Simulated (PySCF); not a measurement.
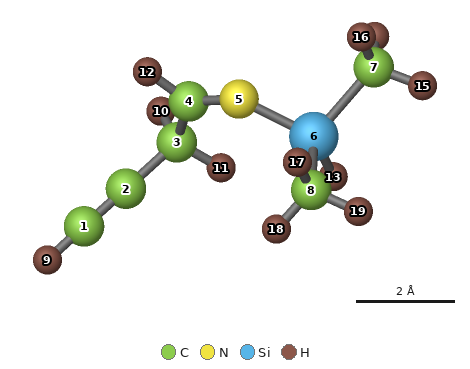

*The structure as given in the input (ball-and-stick view, seen at a tilt; atoms are numbered from 1 in the order of the input).*

Bond lengths as drawn: C–C 1.20 to 1.51 Å, C–H 1.05 to 1.09 Å, C–N 1.25 Å, C–Si 1.90 Å, H–Si 1.48 Å and N–Si 1.72 Å.

**NMR shielding calculation of C₆H₁₁NSi**

- system: C₆H₁₁NSi
- method: GIAO PBE0/pcSseg-1 NMR shielding, non-relativistic, gas phase (PySCF 2.14.0)

The geometry comes from this level: GFN2-xTB. It belongs to a series of runs on one base structure; here: H on C replaced by ethynyl. Figures and captions count atoms from 1; the log counts them from 0 in places.

### Input
```
{"job": {"kind": "nmr", "xc": "PBE0", "basis": "pcSseg-1"}, "charge": 0, "multiplicity": 1}
C      3.914831     0.952098     0.214016
C      3.104778     0.136095    -0.117558
C      2.095265    -0.839022    -0.476098
C      1.099926    -0.939944     0.651138
N     -0.107371    -0.632438     0.622570
Si    -1.214739     0.039779    -0.512318
C     -2.734551    -1.089872    -0.407965
C     -1.577741     1.776066     0.163007
H      4.635360     1.666035     0.480704
H      2.573636    -1.811710    -0.624832
H      1.590190    -0.534083    -1.394371
H      1.518613    -1.307504     1.590881
H     -0.800364     0.157647    -1.928205
H     -2.520523    -2.085448    -0.783352
H     -3.554653    -0.686184    -0.992784
H     -3.075279    -1.191144     0.617366
H     -1.889647     1.734098     1.201621
H     -0.698431     2.410617     0.108924
H     -2.369104     2.254162    -0.405043
```

The first line tells a small driver script what to run in PySCF; the rest is the geometry in Å.

Run on 1 CPU thread, shared host.

Launched with:
```bash
OMP_NUM_THREADS=1 python <driver script> task.json out
```

### Output
```
coarse grid: 16024 points
cycle   1  E = -578.7736674807  dE =  8.442e-01  |g| = 6.447e-01  |ddm| = 3.974e+00
cycle   2  E = -578.6743571397  dE =  9.931e-02  |g| = 9.237e-01  |ddm| = 1.442e+00
cycle   3  E = -578.8659191608  dE = -1.916e-01  |g| = 2.141e-01  |ddm| = 9.282e-01
cycle   4  E = -578.8762260783  dE = -1.031e-02  |g| = 4.689e-02  |ddm| = 1.869e-01
cycle   5  E = -578.8765565620  dE = -3.305e-04  |g| = 2.909e-02  |ddm| = 4.630e-02
cycle   6  E = -578.8767507404  dE = -1.942e-04  |g| = 6.398e-03  |ddm| = 2.304e-02
cycle   7  E = -578.8767610688  dE = -1.033e-05  |g| = 1.431e-03  |ddm| = 6.398e-03
cycle   8  E = -578.8767615537  dE = -4.849e-07  |g| = 2.904e-04  |ddm| = 1.622e-03
final grid: 149264 points
cycle   9  E = -578.9238180320  dE = -3.616e-05  |g| = 8.170e-03  |ddm| = 3.759e-02
cycle  10  E = -578.9238145162  dE =  3.516e-06  |g| = 9.076e-03  |ddm| = 1.612e-02
cycle  11  E = -578.9238347026  dE = -2.019e-05  |g| = 1.468e-03  |ddm| = 8.368e-03
cycle  12  E = -578.9238351867  dE = -4.841e-07  |g| = 3.709e-04  |ddm| = 1.217e-03
cycle  13  E = -578.9238352157  dE = -2.896e-08  |g| = 1.371e-04  |ddm| = 3.353e-04
cycle  14  E = -578.9238352194  dE = -3.687e-09  |g| = 6.307e-05  |ddm| = 1.405e-04
cycle  15  E = -578.9238352203  dE = -8.788e-10  |g| = 1.217e-05  |ddm| = 5.472e-05
```

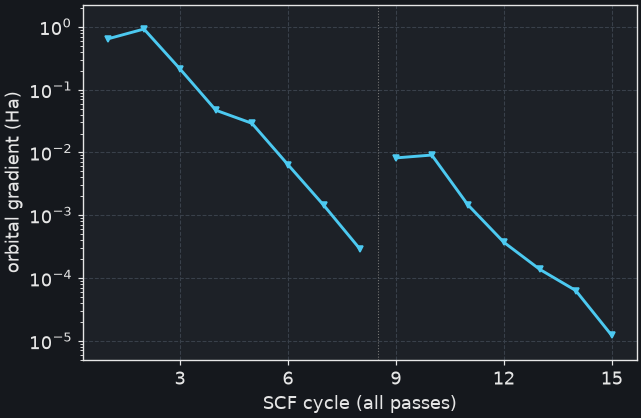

*Convergence of the self-consistent field: orbital gradient against the SCF cycle. The dotted line marks the change from a coarse to the final integration grid.*

The first 8 cycles use a coarse grid, the final grid takes over at cycle 9, and the field converges after 15 cycles in all.

```
converged SCF energy = -578.9238352203

GIAO shielding tensors (ppm)
atom      isotropic    diamagn.    paramagn.     s11        s22        s33       span
  0 C      106.941     256.709    -149.769     33.014     38.785    249.023    216.009
  1 C      105.413     264.777    -159.364      8.131     14.152    293.956    285.825
  2 C      154.085     252.008     -97.923    137.167    151.451    173.636     36.468
  3 C       15.975     252.728    -236.752    -80.066     11.302    116.689    196.755
  4 N     -120.638     333.667    -454.305   -440.903   -159.536    238.524    679.427
  5 Si     379.204     882.931    -503.727    336.347    393.223    408.042     71.695
  6 C      187.400     253.897     -66.498    179.687    189.683    192.829     13.142
  7 C      187.798     255.319     -67.520    180.009    190.440    192.946     12.937
  8 H       30.041      34.035      -3.994     24.976     25.169     39.978     15.002
  9 H       28.589      26.802       1.788     24.358     27.902     33.509      9.151
 10 H       28.561      31.365      -2.804     24.919     28.001     32.762      7.843
 11 H       23.239      30.929      -7.689     20.245     24.078     25.395      5.150
 12 H       26.240      31.459      -5.219     23.239     25.127     30.353      7.114
 13 H       31.494      30.865       0.629     27.140     28.897     38.444     11.304
 14 H       31.789      29.171       2.618     27.528     29.015     38.825     11.296
 15 H       31.192      30.962       0.231     27.150     28.718     37.709     10.559
 16 H       31.255      32.030      -0.775     27.501     28.644     37.621     10.120
 17 H       31.474      33.323      -1.849     26.739     29.331     38.353     11.614
 18 H       31.780      30.141       1.639     27.478     28.899     38.961     11.482
```

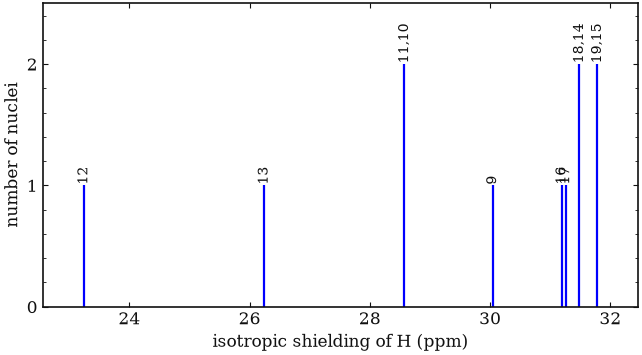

*Isotropic shieldings of the hydrogen nuclei in this fixed geometry, labelled by atom number; shielding grows to the right, so chemical shift grows to the left.*

The least shielded is H12 (23.2 ppm), the most shielded H15 (31.8 ppm).

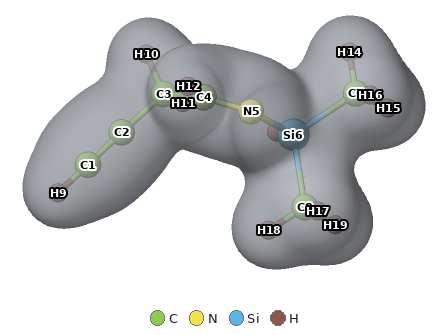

*Isosurface of the total electron density at 0.05 e/Å³ (grey), seen at a tilt.*

At this value the surface is in one piece. On the grid the lowest density along these lines, outside the cores, is 2.7 e/Å³ (C–C, 1.20 Å), 2.7 e/Å³ (C–N, 1.25 Å), 0.9 e/Å³ (Si–N, 1.72 Å) and 0.79 e/Å³ (C–Si, 1.90 Å).

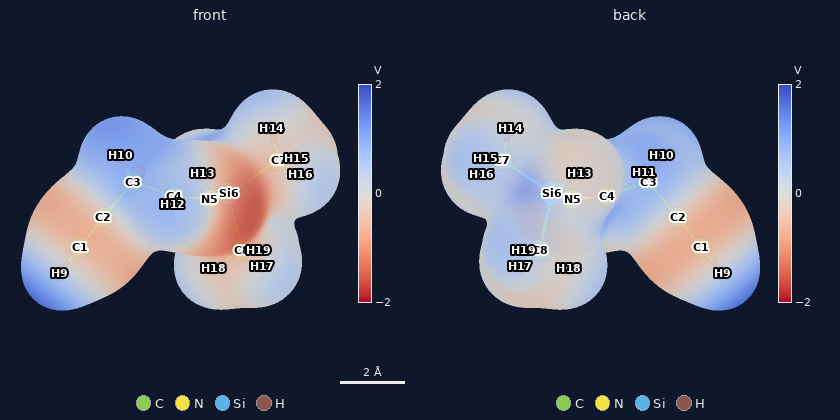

*The molecular electrostatic potential painted on the density surface at 0.002 e/bohr³, seen at a tilt and from behind; red is negative and blue positive.*

Its dipole moment is 0.97 D.

### Results in brief

```json
{"quantity": "outcome", "value": "converged"}
{"quantity": "total energy", "value": "−578.923835 hartree"}
{"quantity": "HOMO", "value": "−6.79 eV"}
{"quantity": "LUMO", "value": "−0.65 eV"}
{"quantity": "dipole moment", "value": "0.97 D"}
{"quantity": "isotropic shielding, C", "value": "16.0 to 187.8 ppm"}
{"quantity": "isotropic shielding, N", "value": "−120.6 ppm"}
{"quantity": "isotropic shielding, Si", "value": "379.2 ppm"}
{"quantity": "isotropic shielding, H", "value": "23.2 to 31.8 ppm"}
{"quantity": "wall time", "value": "46 s"}
{"quantity": "peak memory", "value": "0.88 GiB"}
```

Hardware used: one thread of Arm Neoverse V1. The machine was shared with other jobs.
